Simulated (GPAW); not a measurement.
# 1 ML Co on Pd(111), fcc site, 3 substrate layers: which magnetic order is lowest, part 2 of 2

Wanted: the moments of 1 ML Co on Pd(111), fcc site, 3 substrate layers and the energy of each order that was tried.

GPAW 26.7.0; PBE; plane waves with GPAW's PAW setups, scalar-relativistic.

So far. Step 2 (Start 1: ferro +): After 35 cycles the largest moment stands at 2.04 μB.

### 3. Order 2, typed as antiferro q=(0,1/2,0) +-

Reversing part of the moments tests the sign of the couplings between them.

The cell is doubled to 8 atoms to hold this order. Its mesh is chosen so that both cells sample the same points.

File order2.py:

```python
import json
import numpy as np
from ase import Atoms
from ase.parallel import paropen, parprint
from gpaw import GPAW

atoms = Atoms(['Pd', 'Pd', 'Pd', 'Pd', 'Pd', 'Pd', 'Co', 'Co'],
    cell=[[2.752767, 0.0, 0.0],
         [-2.752766, 4.767932, 0.0],
         [0.0, 0.0, 20.586178]],
    scaled_positions=[[0.0, 0.0, 0.340034],
         [0.0, 0.5, 0.340034],
         [0.666667, 0.1666665, 0.449215],
         [0.666667, 0.6666665, 0.449215],
         [0.333333, 0.3333335, 0.558396],
         [0.333333, 0.8333335, 0.558396],
         [0.0, 0.0, 0.659966],
         [0.0, 0.5, 0.659966]],
    pbc=True,
    magmoms=[0.0, 0.0, 0.0, 0.0, 0.0, 0.0, 2.0, -2.0])
atoms.calc = GPAW(mode={'name': 'pw', 'ecut': 500},
    xc='PBE',
    kpts={'size': (14, 7, 1), 'gamma': True},
    occupations={'name': 'fermi-dirac', 'width': 0.05},
    convergence={'density': 1e-05, 'energy': 1e-05},
    maxiter=250,
    symmetry={'tolerance': 1e-4},
    txt='order2.txt')
e = atoms.get_potential_energy(force_consistent=True)
res = {'free_energy': e, 'energy_sigma0': atoms.get_potential_energy(), 'fermi_energy': atoms.calc.get_fermi_level()}
res['moments'] = atoms.get_magnetic_moments().tolist()
res['total'] = atoms.get_magnetic_moment()
parprint('site moments (muB):', np.round(res['moments'], 3))
parprint(f"total moment: {res['total']:.3f} muB")
parprint(f'free energy: {e:.6f} eV')
atoms.calc.write('order2.gpw')
with paropen('results.json', 'w') as f:
    json.dump(res, f)
```

The run is started by

```console
> OMP_NUM_THREADS=1 mpirun -n 4 gpaw python order2.py > order2.log
```

Numbers of over 12 decimals in the logs are rounded to 6 here.

Log:

```text
site moments (muB): [-0.01   0.01   0.007 -0.006 -0.049  0.049  1.895 -1.895]
total moment: 0.000 muB
free energy: -35.907282 eV

--- order2.txt ---
Input parameters:
  mode=PW(ecut=500),
  convergence={'density': 1e-05, 'energy': 1e-05},
  kpts=MonkhorstPack(size=(14, 7, 1), gamma=True),
  maxiter=250,
  occupations=Occupations(name='fermi-dirac', width=0.05),
  symmetry=Symmetry(tolerance=0.0001),
  xc=XC(name='PBE')

Diagonalizing LCAO Hamiltonian
Converting LCAO to pw mode

         Co
          PCo

            Pd

             Pd
               Pd

         Pd
           Pd

Atoms  # Å, Bohr magnetons
|   | symbol |         x |        y |         z |    initial magnetic moments |
|---|--------|-----------|----------|-----------|-----------------------------|
| 0 |     Pd |  0.000000 | 0.000000 |  7.000000 | ( 0.0000,  0.0000,  0.0000) |
| 1 |     Pd | -1.376383 | 2.383966 |  7.000000 | ( 0.0000,  0.0000,  0.0000) |
| 2 |     Pd |  1.376385 | 0.794655 |  9.247620 | ( 0.0000,  0.0000,  0.0000) |
| 3 |     Pd |  0.000002 | 3.178621 |  9.247620 | ( 0.0000,  0.0000,  0.0000) |
| 4 |     Pd | -0.000001 | 1.589311 | 11.495239 | ( 0.0000,  0.0000,  0.0000) |
| 5 |     Pd | -1.376384 | 3.973277 | 11.495239 | ( 0.0000,  0.0000,  0.0000) |
| 6 |     Co |  0.000000 | 0.000000 | 13.586178 | ( 0.0000,  0.0000,  2.0000) |
| 7 |     Co | -1.376383 | 2.383966 | 13.586178 | ( 0.0000,  0.0000, -2.0000) |

Unit cell  # Å
| periodic |         x |        y |         z |   lengths |     angles |
|----------|-----------|----------|-----------|-----------|------------|
|      yes |  2.752767 | 0.000000 |  0.000000 |  2.752767 |  90.000000 |
|      yes | -2.752766 | 4.767932 |  0.000000 |  5.505533 |  90.000000 |
|      yes |  0.000000 | 0.000000 | 20.586178 | 20.586178 | 119.999993 |

Number of symmetries: 1

BZ-sampling:
  Number of BZ points: 98
  Number of IBZ points: 50

  Monkhorst-Pack size: [14, 7, 1]
  Monkhorst-Pack shift: [0.035714, 0.0, 0.0]

Plane wave coefficients: 6927
Cutoff: 500.0 eV

Spin-components: 2 (collinear spins)
Bands:           73
Projectors:      48
Spin-degeneracy: 1
Datatype:        complex128

Parallelization:
  kpt:    4
  domain: 1
  band:   1

Density:
  Valence electrons: 114.0
  Components: 2
  Grid points: [ 15  30 108]
  Charge: 0.0  # |e|

Potential:
  Grid points: [ 15  30 108]

[... setups left out ...]
Reference energy: -899170.364120  # eV

eigensolver:
  PPCG
  Converge bands: occupied
  niter=2

density mixing:
  MSR1-Mixer
  Pratt-step length: 0.05
  Maximum mixing coefficient: 0.75
  Old densities: 10
  SVD Regularization: 0.005
  Good broyden scale: 1.0
  Trust region scale: 1.0
  Backstep threshold: 4.0
  History deletion threshold: 6.0
  Fourier metric: weight=20.0, sigma=0.015

occupation numbers:
  Fermi-Dirac:
    width: 0.0500  # eV

poisson solver:
  ecut: 4000.0  # eV

xc functional:
  name: PBE with 2 nearest neighbor stencil

convergence criteria:
- Maximum integral of absolute [dens]ity change: 1e-05 electrons / valence electron
- Maximum [total energy] change in last 3 cyles: 1e-05 eV / valence electron
- Maximum integral of absolute [eigenst]ate change: 4e-08 eV^2 / valence electron
maximum number of iterations: 250

SCF iterations
|iter     |      energy | eigst |  dens |  magmom |
|---------|-------------|-------|-------|---------|
|iter:   1|       0s |  -70.190376 | +0.41 |       |  +0.0000|
|iter:   2|      20s |  -92.160489 | +0.20 | -0.65 |  -0.0000|
|iter:   3|      41s |  -44.796526 | -0.44 | -0.68 |  -0.0000|
|iter:   4|      62s |  -45.373102 | -0.54 | -0.80 |  -0.0000|
|iter:   5|      83s |  -49.058082 | -0.63 | -0.82 |  +0.0000|
|iter:   6|     103s |  -42.128319 | -0.95 | -0.86 |  +0.0000|
|iter:   7|     124s |  -50.304108 | -0.97 | -0.95 |  +0.0000|
|iter:   8|     145s |  -39.353218 | -0.92 | -0.86 |  +0.0000|
|iter:   9|     165s |  -36.791861 | -1.04 | -1.01 |  +0.0000|
|iter:  10|     186s |  -36.743794 | -1.46 | -1.25 |  -0.0000|
[... 49 iterations left out ...]
|iter:  60|    1246s |  -35.841183c| -7.85c| -4.71 |  +0.0001|
|iter:  61|    1255s |  -35.841180c| -7.83c| -4.77 |  +0.0001|
|iter:  62|    1276s |  -35.841173c| -7.57c| -4.81 |  +0.0001|
|iter:  63|    1297s |  -35.841175c| -7.70c| -4.37 |  +0.0001|
|iter:  64|    1307s |  -35.841170c| -7.50c| -4.85 |  +0.0000|
|iter:  65|    1319s |  -35.841165c| -7.48c| -4.94 |  +0.0001|
|iter:  66|    1340s |  -35.841163c| -7.98c| -4.88 |  +0.0000|
|iter:  67|    1353s |  -35.841153c| -7.59c| -4.59 |  +0.0001|
|iter:  68|    1362s |  -35.841162c| -7.77c| -4.19 |  +0.0001|
|iter:  69|    1372s |  -35.841158c| -8.20c| -5.14c|  +0.0001|

Converged in 69 steps
Energy contributions relative to reference atoms: (reference = -899170.364120)

Energy contributions:
  Kinetic:          -2.352342
  Coulomb:         -22.643250
  Zero:             -0.842980
  External:          0.000000
  Xc:               -9.936463
  Entropy:          -0.132247
  Spinorbit:         0.000000
  ----------------------------
  Free energy:     -35.907282
  Extrapolated:    -35.841158

dipole moment: (-15.503749, -26.874573, 0.078089)  # |e|*Ang

Total magnetic moment: (0.000000, 0.000000, 0.000052)

Local magnetic moments
|        x |        y |         z |
|----------|----------|-----------|
| 0.000000 | 0.000000 | -0.009954 |  # Pd   0
| 0.000000 | 0.000000 |  0.009972 |  # Pd   1
| 0.000000 | 0.000000 |  0.006509 |  # Pd   2
| 0.000000 | 0.000000 | -0.006480 |  # Pd   3
| 0.000000 | 0.000000 | -0.049174 |  # Pd   4
| 0.000000 | 0.000000 |  0.049184 |  # Pd   5
| 0.000000 | 0.000000 |  1.895395 |  # Co   6
| 0.000000 | 0.000000 | -1.895400 |  # Co   7

Fermi level: 1.134
Eigenvalues  # (at kpt = [0.000, 0.000, 0.000])
| band index |      eig [eV] | occ [0-1] |      eig [eV] | occ [0-1] |
|------------|---------------|-----------|---------------|-----------|
|          0 |       -49.107 |     1.000 |       -49.107 |     1.000 |
|        ... |               |           |               |           |
|         48 |         0.259 |     1.000 |         0.259 |     1.000 |
|         49 |         0.375 |     1.000 |         0.375 |     1.000 |
|         50 |         0.615 |     1.000 |         0.615 |     1.000 |
|         51 |         0.780 |     0.999 |         0.780 |     0.999 |
|         52 |         0.837 |     0.997 |         0.837 |     0.997 |
|         53 |         0.937 |     0.981 |         0.937 |     0.981 |
|         54 |         0.959 |     0.971 |         0.959 |     0.971 |
|         55 |         0.999 |     0.937 |         0.999 |     0.937 |
|         56 |         1.162 |     0.361 |         1.162 |     0.361 |
|         57 |         1.228 |     0.132 |         1.228 |     0.132 |
|         58 |         1.451 |     0.002 |         1.451 |     0.002 |
|         59 |         1.458 |     0.002 |         1.458 |     0.002 |
|         60 |         1.511 |     0.001 |         1.511 |     0.001 |
|         61 |         1.665 |     0.000 |         1.665 |     0.000 |
|         62 |         2.322 |     0.000 |         2.322 |     0.000 |
|         63 |         2.420 |     0.000 |         2.420 |     0.000 |
|        ... |               |           |               |           |
|         72 |         8.810 |     0.000 |         8.810 |     0.000 |

No gap
No difference between direct/indirect transitions
```

Elapsed: 23 min, on 4 MPI ranks of Arm Neoverse V2, shared host; peak memory 2.1 GiB; 1.6 h of CPU time.

Spin moment in the augmentation sphere by atom:

```csv
atom,spin moment in the augmentation sphere (μB)
Pd1,-0.01
Pd2,0.01
Pd3,0.01
Pd4,-0.01
Pd5,-0.05
Pd6,0.05
Co7,1.90
Co8,-1.90
```

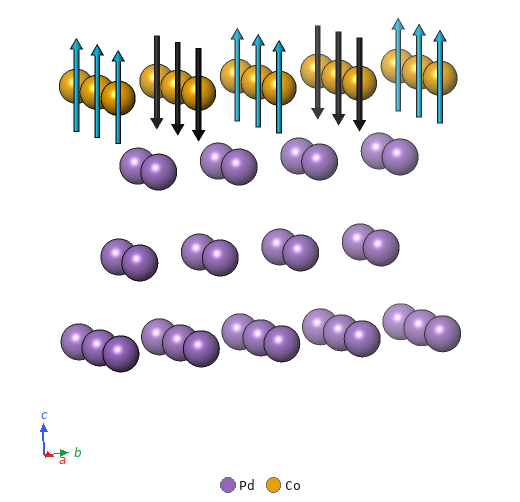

Spin moment in the augmentation sphere as arrows, the longest 1.90 μB. Up and down stand for the sign. Arrows give size and sign along the axis of quantisation, drawn up and down the page. The two directions have two colours. 2×2×1 cells are drawn. Some periodic images of atoms are drawn too.

Read from the output:

- magnetization: 0 μB
- final state: antiferromagnetic

It lies 230 meV a seeded atom over the first start, and its largest moment is 1.90 μB against 2.04 μB.

### 4. Run 3 (no spin polarisation)

This run holds no moments, which gives a state to set the others against.

File nospin.py:

```python
import json
import numpy as np
from ase import Atoms
from ase.parallel import paropen, parprint
from gpaw import GPAW

atoms = Atoms(['Pd', 'Pd', 'Pd', 'Co'],
    cell=[[2.752767, 0.0, 0.0],
         [-1.376383, 2.383966, 0.0],
         [0.0, 0.0, 20.586178]],
    scaled_positions=[[0.0, 0.0, 0.340034],
         [0.666667, 0.333333, 0.449215],
         [0.333333, 0.666667, 0.558396],
         [0.0, 0.0, 0.659966]],
    pbc=True)
atoms.calc = GPAW(mode={'name': 'pw', 'ecut': 500},
    xc='PBE',
    kpts={'size': (14, 14, 1), 'gamma': True},
    occupations={'name': 'fermi-dirac', 'width': 0.05},
    convergence={'density': 1e-05, 'energy': 1e-05},
    maxiter=250,
    symmetry={'tolerance': 1e-4},
    txt='nospin.txt')
e = atoms.get_potential_energy(force_consistent=True)
res = {'free_energy': e, 'energy_sigma0': atoms.get_potential_energy(), 'fermi_energy': atoms.calc.get_fermi_level()}
parprint(f'free energy: {e:.6f} eV')
atoms.calc.write('nospin.gpw')
with paropen('results.json', 'w') as f:
    json.dump(res, f)
```

The run is started by

```console
> OMP_NUM_THREADS=1 mpirun -n 4 gpaw python nospin.py > nospin.log
```

Log:

```text
free energy: -17.598294 eV

--- nospin.txt ---
Input parameters:
  mode=PW(ecut=500),
  convergence={'density': 1e-05, 'energy': 1e-05},
  kpts=MonkhorstPack(size=(14, 14, 1), gamma=True),
  maxiter=250,
  occupations=Occupations(name='fermi-dirac', width=0.05),
  symmetry=Symmetry(tolerance=0.0001),
  xc=XC(name='PBE')

Diagonalizing LCAO Hamiltonian
Converting LCAO to pw mode

       Co

        Pd

           Pd

[...]
|          0 |       -49.273 |     2.000 |
|        ... |               |           |
|         22 |        -0.624 |     2.000 |
|         23 |        -0.111 |     2.000 |
|         24 |        -0.055 |     2.000 |
|         25 |        -0.055 |     2.000 |
[...]
|         35 |         6.225 |     0.000 |
|         36 |         7.671 |     0.000 |
|         37 |         8.829 |     0.000 |
|         38 |        11.206 |     0.000 |

No gap
No difference between direct/indirect transitions

[key lines of the parts left out:]
Free energy:     -17.598294
Converged in 30 steps
dipole moment: (-7.757215, -13.420050, 0.016178)  # |e|*Ang
Fermi level: 0.991
```

Run time: 34 s. Hardware: 4 MPI ranks; peak memory 0.86 GiB.

Read from the output:

```yaml
final_state: non-magnetic (no spin polarisation)
```

It lies 586 meV a seeded atom over the first start.

### 5. Ranking

These are free energies at a smearing of 0.05 eV, so its entropy term is in the differences. They are divided by the number of seeded atoms, so that cells of unlike size compare. Wavevectors q in the names are fractions of the reciprocal vectors of the first run's cell.

Orders:

```csv
start,final state,typed order kept,energy over the lowest (meV a seeded atom),largest site moment (μB),net moment (μB a primitive cell),mesh matched,CPU time (s)
ferro +,ferromagnetic,yes,0,2.038,2.668,yes,316.9
"antiferro q=(0,1/2,0) +-",antiferromagnetic,yes,230.4,1.895,0,yes,5614
no spin polarisation,non-magnetic,-,585.8,0,0,yes,134.4
```

### 6. Outcome

- lowest state found: ferromagnetic (typed ferro +)
- largest site moment: 2.04 μB
- next state: antiferromagnetic, 230 meV a seeded atom higher
- energy gained by spin polarisation: 586 meV a seeded atom

The lowest state found is ferromagnetic, reached from the start ferro +, with moments up to 2.04 μB. The next state costs 230 meV a seeded atom. This is the lowest of 3 finished starts, no proof of the ground state.

[Logs and program files are shortened in this print: banners, set-up blocks, solver, clock and traceback lines can be left out without a mark of their own.]

[Logs are printed without paths, hosts, clocks, repeated set-up lines and the standing remarks that a program may print on its own settings, such as how far it seeks lower states.]

[Hosts, paths, dates, database ids (printed as entryN), source tags and the programs' standing remarks are cut or masked in the printed files.]

[Where a cell is said to come from a database of computed structures, the database is the Materials Project.]
